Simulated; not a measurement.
# C2HLiS (SMILES [Li][C]#CS): what the fields show

Input file:

```
crystal:
  periodic: [false, false, false]
  atoms:
    - {symbol: C, position_ang: [0.012119, -0.128035, 0.147412]}
    - {symbol: C, position_ang: [-0.234267, 0.684047, 1.041501]}
    - {symbol: Li, position_ang: [-0.604562, 1.936752, 2.409060]}
    - {symbol: S, position_ang: [0.221798, -1.337452, -1.003904]}
    - {symbol: H, position_ang: [1.217203, -0.769322, -1.716678]}
basis:
  gaussian:
    orbitals: def2-TZVPD
hamiltonian:
  xc: pbe0
output: {forces: true, orbitals: {seedname: orbitals}}
```

Launched as:

```sh
dft run input.yaml --threads 2 --pin off --max-ram 4350MiB --events-out events.jsonl --progress --plain --runs-dir runs
```

Geometry: r2SCAN-D4/def2-TZVP.

Theory: isolated molecule in a Gaussian basis; Kohn-Sham density functional theory, functional PBE0.

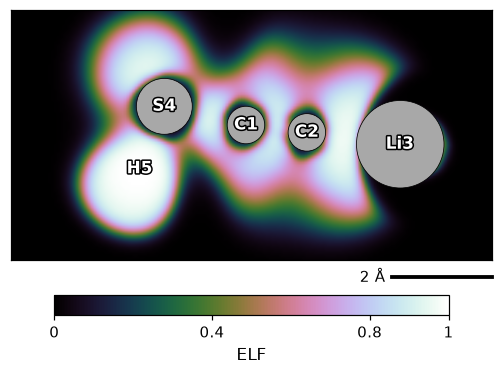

Figure 1. ELF on the molecular plane. Grey discs cover the atomic cores.

### Read the bonding off the picture.

The plane passes through C, Li, S and H nuclei. C–C (1.23 Å): the ELF peaks at about 0.85 between the atoms: a short, multiple covalent bond. C–S (1.68 Å): the ELF peaks at about 0.90 between the atoms: localised, covalent bonding. C–Li (1.89 Å): the ELF peaks at about 0.95 in the valence shell of C, 0.8 Å from its nucleus, and is about 0.90 at the midpoint. S–H (1.35 Å): the ELF climbs to about 1 towards the hydrogen, as it does in any bond to H. The ELF also peaks beside S4, away from the bonds: lone-pair regions.

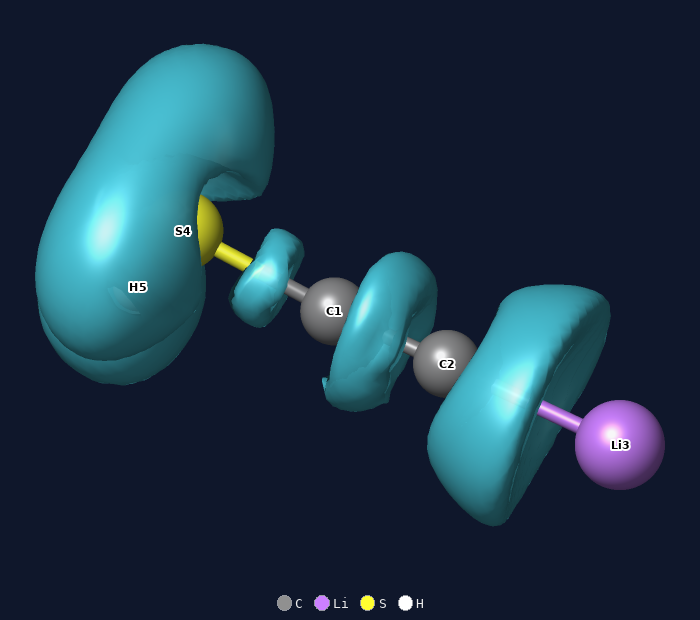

Figure 2. Isosurface of the ELF at 0.8 (cyan), seen at an oblique angle. Core shells and regions of very low density are left out.

### Identify the bonds, lone pairs and shells in this picture.

The surface consists of one region between bonded C–C atoms (shared pairs), one region between bonded C–S atoms (shared pairs), one lobe of the valence shell of C pointing towards Li and one joined region spread over several atoms (H, S), in which their bonds and any lone pairs are merged.

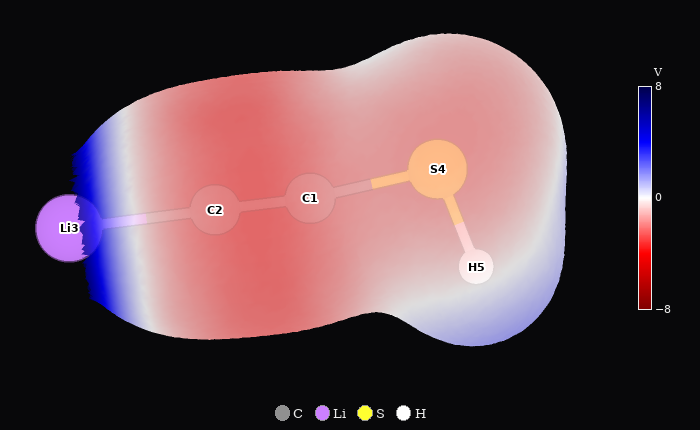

Figure 3. The molecular electrostatic potential painted on the density surface at 0.004 e/bohr³, seen across its widest extent; the colour scale runs from red (negative) to blue (positive).

### Which sites attract a positive test charge, and which a negative one?

A positive charge is drawn to the negative regions and a negative charge to the positive ones. The most negative region (about −2.2 V) lies over C1 and C2, the most positive (about +6.3 V) over Li3.

### How polar is the molecule by this calculation?

Its dipole moment is 6.79 D.

The run behind this (5 atoms in its input) took 2.5 s on 2 threads of Arm Neoverse V2. The host was shared, so the time is rough. The program was a development build.
